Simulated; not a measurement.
## Single-point calculation, with input and output: Ga2GeO3

System: Ga2GeO3 (6 atoms in the cell).
Method: DFT, PBE, plane waves, PAW, no spin polarisation.

The structure was made by a generator, so it may or may not be a known phase. Figures and captions count atoms from 1; the log counts them from 0 in places.

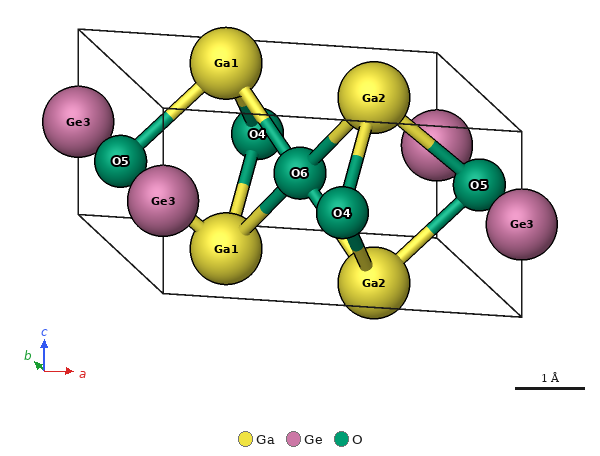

Fig. 1: The structure as given in the input (ball-and-stick view of the cell of the calculation, seen slightly off an axis; atoms are numbered from 1 in the order of the input).

**Input**
```yaml
crystal:
  lattice:
    - [5.5062833271, 0.0, 0.0]
    - [-2.7531416635, 4.7685812417, 0.0]
    - [0.0, 0.0, 2.7889478127]
  atoms:
    - { symbol: Ga, position: [0.3333333333, 0.6666666667, 0.0] }
    - { symbol: Ga, position: [0.6666666667, 0.3333333333, 0.0] }
    - { symbol: Ge, position: [0.0, 0.0, 0.5] }
    - { symbol: O, position: [0.5, 0.0, 0.5] }
    - { symbol: O, position: [0.0, 0.5, 0.5] }
    - { symbol: O, position: [0.5, 0.5, 0.5] }
basis:
  ecutwfc: 420
kpoints:
  mp_grid: { grid: [10, 10, 11] }
hamiltonian:
  xc: pbe
scf:
  occupations: { method: methfessel_paxton, width: 0.1 }
output:
  forces: true
  eigenvalues: true
  stress: true
accuracy: high
```

Launched with:
```bash
dft run input.yaml --threads 1 --pin off --max-ram 2560MiB --backend cpu --events-out ev --progress --plain --runs-dir out
```

**Output**
```
Engine: dft, x86_64-unknown-linux-gnu
Pseudopotentials: kind: paw
Pseudopotential: Ga, paw, valence charge 13, recommended cutoff 420 eV (normal), Ga.paw
Pseudopotential: Ge, paw, valence charge 14, recommended cutoff 420 eV (normal), Ge.paw
Pseudopotential: O, paw, valence charge 6, recommended cutoff 420 eV (normal), O.paw
Functional definition: PBE
  parameter kappa = 0.804
  parameter beta = 0.06672455060314922
  exchange = pbe_x(kappa = kappa, mu = beta*pi^2/3)
  correlation = pbe_c(beta = beta)
Crystal: 6 atoms, lattice volume = 73.230 Å³
Basis set: ecut = 420 eV, 1431 PW (Γ), exchange–correlation on 90×90×48 points (8 copies of the dense FFT grid, shifted against one another)
Bands: 35, of which v1, the nominal top of the filled ones, is band 29 counted from 1 (28 counted from 0)
Symmetry: 24 space group operations
Space group: P6/mmm (ITA 191), of the structure as read, at distance tolerance 4.2e-5 Å
k-points: 84 of 1100
Non-local potential: Ga, projectors of the file, l = 0: 2, l = 1: 2, l = 2: 3, l = 3: 1
Non-local potential: Ge, projectors of the file, l = 0: 2, l = 1: 2, l = 2: 3, l = 3: 1
Non-local potential: O, projectors of the file, l = 0: 2, l = 1: 2, l = 2: 1
PAW form: soft (Blöchl's): semilocal exchange-correlation on the pseudo side does not see the compensation charge
PAW one-centre angular grid: Ga, 590 points (default); XC on 64 Gauss nodes
PAW one-centre angular grid: Ge, 590 points (default); XC on 64 Gauss nodes
PAW one-centre angular grid: O, 110 points (default); XC on 64 Gauss nodes
Initial density: superposition of atomic densities (neutral atoms: chi_scale 0, normalization atom), corrected by the library's trained network
Initial wavefunctions: pseudopotential atomic-orbital guess
Functional: x = pbe(κ = 0.804, μ = 0.2195149727645171), c = pbe(β = 0.06672455060314922)
SCF iter   1: F=—  HF=-13561.291164 eV  |F-HF|=—  |Δ(HF+E_count)|=         —  Δρ=4.58e-3  dr2=1.57e-2  ethr=1.77e-3  ⟨swp⟩=5.5  Hψ=12108  notcnv=0  defer=3
preconditioner: auto → Kerker (q_TF=auto, 2.624 Å⁻¹)  [metal: Δε(μ)=0.056 eV  Ē_g=17.250 eV  σ=0.100 eV  W_gap=0.40  n_scr=26 (ndim 8)  ℏωp=33.0 eV  f_vac=0.000  D(μ)=1.83/eV (n_scr^D=6)]
SCF iter   2: F=—  HF=-13561.288750 eV  |F-HF|=—  |Δ(HF+E_count)|=   2.41e-3  S|Δr|=    0.00e0  Δρ=1.98e-3  dr2=2.30e-3  ethr=2.70e-5  ⟨swp⟩=1.7  Hψ=3721  notcnv=0  defer=5
SCF iter   3: F=—  HF=-13561.288613 eV  |F-HF|=—  |Δ(HF+E_count)|=   1.37e-4  S|Δr|=    0.00e0  Δρ=9.33e-4  dr2=8.69e-4  ethr=3.97e-6  ⟨swp⟩=1.0  Hψ=2824  notcnv=0  defer=7
SCF iter   4: F=—  HF=-13561.288458 eV  |F-HF|=—  |Δ(HF+E_count)|=   1.54e-4  S|Δr|=    0.00e0  Δρ=2.14e-4  dr2=3.67e-5  ethr=1.50e-6  ⟨swp⟩=2.2  Hψ=3867  notcnv=0  defer=7
SCF iter   5: F=—  HF=-13561.288450 eV  |F-HF|=—  |Δ(HF+E_count)|=   8.64e-6  S|Δr|=    0.00e0  Δρ=1.32e-4  dr2=9.34e-6  ethr=6.32e-8  ⟨swp⟩=2.3  Hψ=5012  notcnv=0  defer=7
SCF iter   6: F=—  HF=-13561.288449 eV  |F-HF|=—  |Δ(HF+E_count)|=   6.25e-7  S|Δr|=    0.00e0  Δρ=3.73e-5  dr2=9.70e-7  ethr=1.61e-8  ⟨swp⟩=2.0  Hψ=4843  notcnv=0  defer=7
SCF iter   7: F=—  HF=-13561.288449 eV  |F-HF|=—  |Δ(HF+E_count)|=   2.99e-9  S|Δr|=    0.00e0  Δρ=1.43e-5  dr2=1.69e-7  ethr=1.67e-9  ⟨swp⟩=2.0  Hψ=5210  notcnv=0  defer=7
iter 8 met the thresholds in force, and the SCF goes on for the forces or the stress (scf.convergence.dr2_threshold)
SCF iter   8: F=-13561.288449 eV  HF=-13561.288449 eV  |F-HF|=7.82e-10  |Δ(HF+E_count)|=   5.15e-9  S|Δr|=    0.00e0  Δρ=3.51e-6  dr2=9.67e-9  ethr=1.72e-10  ⟨swp⟩=7.2  Hψ=11880  notcnv=0
SCF iter   9: F=—  HF=-13561.288449 eV  |F-HF|=—  |Δ(HF+E_count)|=   1.37e-9  S|Δr|=    0.00e0  Δρ=8.48e-7  dr2=4.08e-10  ethr=1.67e-11  ⟨swp⟩=2.2  Hψ=3989  notcnv=0
SCF iter  10: F=-13561.288449 eV  HF=-13561.288449 eV  |F-HF|=3.64e-12  |Δ(HF+E_count)|=  2.67e-10  S|Δr|=    0.00e0  Δρ=2.48e-7  dr2=4.61e-11  ethr=1.00e-12  ⟨swp⟩=4.0  Hψ=10549  notcnv=0
SCF 1 converged in 10 iterations: F = -13561.288449 eV  dr2 = 4.61e-11
  greatest PAW one-centre occupation: 0.998 electrons in one spin orbital (limit 2), on the Ge atom at site 2 (counted from 0), in its partial waves of l = 2
```

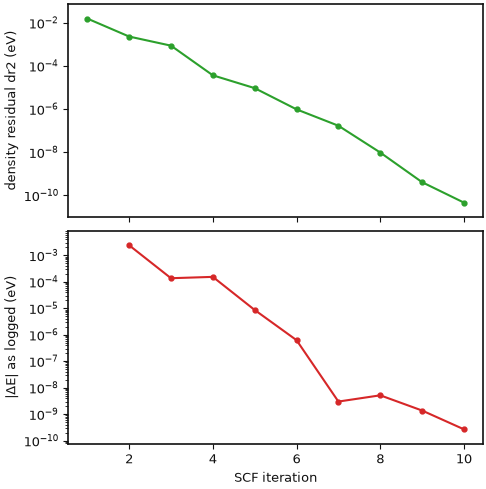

Fig. 2: Convergence of the self-consistent field: density residual dr2 and size of the energy change against the SCF iteration. The residual falls at every step.

```
SCF converged after 10 iterations
Stability not checked: this state was not tested for a lower state beside it, because cold or Methfessel-Paxton smearing, or corrected tetrahedra, fill the levels in a way that the test cannot read (fill_not_monotonic; see scf.lower_state_search)
Free energy (F): -13561.288449 eV
Harris-Foulkes:  -13561.288449 eV  (|F-HF|=3.64e-12)
Internal energy: -13561.287283 eV  (E = F + TS)
E sigma→0 (E₀):  -13561.288158 eV
Entropy (-TS):   -0.001166 eV (-0.194 meV/atom)
Fermi energy:    11.273444 eV
--- Per-component energies (eV) ---
  E_band       = -168.630940
  E_kinetic    = 862.920200
  E_local      = -6574.356014  (includes V_loc(G=0)·N_el)
  E_nonlocal   = 1418.135425
  E_hartree    = 2918.480377
  E_xc         = -431.522575
  E_vxc        = -458.702423  (∫ρ·V_xc dr)
  E_paw        = -6478.039110  (= ΣΔE_a)
  E_vpaw       = -1253.595745  (= ΣTr[D̂ρ^β])
  E_aug_tail   = 0.006733  (compensation charges beyond the density's cutoff)
  E_ewald      = -5276.912319
  E_smearing   = -0.001166  (= −TS)
  E_closure    = -0.000000  (closes the sum)
  Σ components = -13561.288449   (vs F -13561.288449, Δ=0.00e0)
--- Forces (eV/Å), atoms counted from 1 ---
  atom   1  Ga     0.00000000     0.00000000     0.00000000
  atom   2  Ga    -0.00000000     0.00000000     0.00000000
  atom   3  Ge     0.00000000    -0.00000000     0.00000000
  atom   4  O      0.00000000     0.00000000     0.00000000
  atom   5  O      0.00000000     0.00000000     0.00000000
  atom   6  O      0.00000000    -0.00000000     0.00000000
  max |Σ_I F_I| component: 4.63e-18 eV/Å
--- Stress (GPa, compression-positive) ---
        0.194653      -0.000000       0.000000
       -0.000000       0.194653       0.000000
        0.000000       0.000000      -0.218375
  P = ⅓ Tr σ = 0.0570 GPa (0.570 kbar)
--- Band table (eV; the first three rows and the last of 84) ---
  k-point 0: bands = ["-14.5172", "-14.5172", "-14.4763", "-14.3946", "-14.3946", "-10.0271", "-8.6346", "-8.6346", "-5.0129", "-4.8940", "-4.7473", "-4.7473", "-4.7263", "-4.7263", "-4.6211", "-4.6211", "-4.5183", "-4.5183", "0.6476", "1.4168", "3.7550", "3.7550", "6.5462", "7.0926", "7.0926", "7.7234", "7.7738", "7.7738", "9.0144", "12.6573", "12.6573", "14.4611", "14.4611", "15.8090", "18.6961"]
  k-point 1: bands = ["-14.5166", "-14.5166", "-14.4635", "-14.3992", "-14.3992", "-9.9532", "-8.6104", "-8.6104", "-4.9710", "-4.8708", "-4.7515", "-4.7515", "-4.7425", "-4.7425", "-4.6470", "-4.6470", "-4.4669", "-4.4669", "0.7431", "1.5507", "3.8754", "3.8754", "5.7520", "7.1431", "7.1431", "7.3881", "7.3881", "7.7544", "9.7568", "12.7276", "12.7276", "14.8409", "14.8409", "15.1404", "17.0409"]
  k-point 2: bands = ["-14.5152", "-14.5152", "-14.4292", "-14.4115", "-14.4115", "-9.7461", "-8.5456", "-8.5456", "-4.8591", "-4.8084", "-4.7864", "-4.7864", "-4.7318", "-4.7318", "-4.7128", "-4.7128", "-4.3556", "-4.3556", "1.0267", "1.9270", "4.2145", "4.2145", "4.4228", "6.4914", "6.4914", "7.2822", "7.2822", "7.8389", "11.0017", "12.9246", "12.9246", "13.5901", "14.4763", "15.7516", "15.7516"]
  k-point 83: bands = ["-14.5097", "-14.5095", "-14.4509", "-14.4509", "-14.3175", "-8.6853", "-8.6082", "-8.3652", "-4.8979", "-4.8333", "-4.7697", "-4.7511", "-4.6460", "-4.6284", "-4.5520", "-4.5344", "-4.4967", "-4.0325", "2.2453", "2.5748", "3.4869", "4.1027", "4.2975", "4.8714", "6.8290", "7.2010", "7.3929", "7.5987", "8.5272", "11.8848", "12.5726", "13.3455", "13.6370", "15.6279", "16.0700"]
```

**Results in brief**

```csv
quantity,value
outcome,converged
space group (tolerance 0.01 Å),P6/mmm (191)
electrons treated,58
free energy,−13561.2884 eV
Fermi energy,11.273 eV
gap on the k-point mesh,none (metallic)
pressure,0.06 GPa
largest force (length of the vector),under 0.001 eV/Å
hardware,"1 thread of Intel Xeon @ 2.50GHz (Skylake/Cascade Lake), 189 GiB of memory available, shared host"
wall time,30 s
peak memory,0.49 GiB
```

**Notes**

Settings chosen away from the usual ones: kpoints.mp_grid.grid set to [10, 10, 11] (from [12, 12, 14]); accuracy set to high; scf.occupations.method set to methfessel_paxton (from gaussian). These settings are looser than, or depart from, a standard set-up, so the numbers are not reference values for this system.
